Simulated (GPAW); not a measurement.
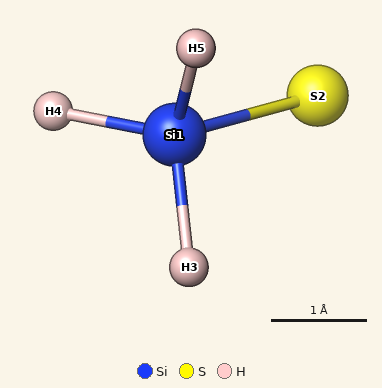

Fig. 1: The structure as given in the input (ball-and-stick view, seen at a tilt; atoms are numbered from 1 in the order of the input).

SiH3S: atomisation calculation

System: SiH3S, multiplicity 2.
Method: RPBE/plane waves, UKS, scalar-relativistic datasets (GPAW 26.7.0).

The geometry comes from this level: GFN2-xTB.

## Input (h3ssi_atomise.py)
```python
import numpy as np
from ase import Atoms
from ase.units import Bohr
from gpaw import GPAW, PW

# Atomic positions
positions_bohr = np.array(
              [[ -0.317039,   0.055218,  -0.043445],
               [  3.583790,  -0.642734,   0.530087],
               [ -1.671595,  -1.255629,   1.961914],
               [ -0.939666,  -0.941348,  -2.532498],
               [ -0.655489,   2.784511,   0.083942]])
molecule = Atoms(['Si', 'S', 'H', 'H', 'H'], positions=positions_bohr * Bohr)
molecule.center(vacuum=4.5)
molecule.set_initial_magnetic_moments([0.5, 0.5, 0.0, 0.0, 0.0])

# GPAW settings
calculator = GPAW(mode={'name': 'pw', 'ecut': 400},
                  xc='RPBE',
                  occupations={'name': 'fermi-dirac', 'width': 0.01, 'fixmagmom': True},
                  maxiter=100,
                  symmetry='off',
                  txt='h3ssi.txt')
molecule.calc = calculator

e = molecule.get_potential_energy()
e_mol = {'RPBE': e}

# Spin-polarised atoms
e_atom = {}
for symbol in sorted(set(molecule.symbols)):
    atom = Atoms(symbol, cell=molecule.cell, pbc=molecule.pbc)
    atom.center()
    atom.calc = GPAW(mode={'name': 'pw', 'ecut': 400},
                     xc='RPBE',
                     symmetry='off',
                     maxiter=150,
                     hund=True,
                     txt=f'{symbol}_atom.txt')
    e = atom.get_potential_energy()
    e_atom[symbol] = {'RPBE': e}

atomisation = {xc: sum(e_atom[x][xc] for x in molecule.symbols) - e_mol[xc] for xc in e_mol}
for xc, de in atomisation.items():
    print(f'{xc:32} {de:9.3f} eV')
```

Launch command:
```bash
python3 h3ssi_atomise.py
```

## The program's output
```
RPBE                                12.813 eV
```

## Summary

| quantity | value |
| --- | --- |
| outcome | converged |
| energy relative to the program's reference atoms | −17.9640 eV |
| atomisation energy | 12.813 eV |
| dipole moment | 1.33 D |
| hardware | 1 thread of AMD EPYC (Zen 3), 189 GiB of memory available, shared host |
| wall time | 3.7 min |
| peak memory | 1.1 GiB |
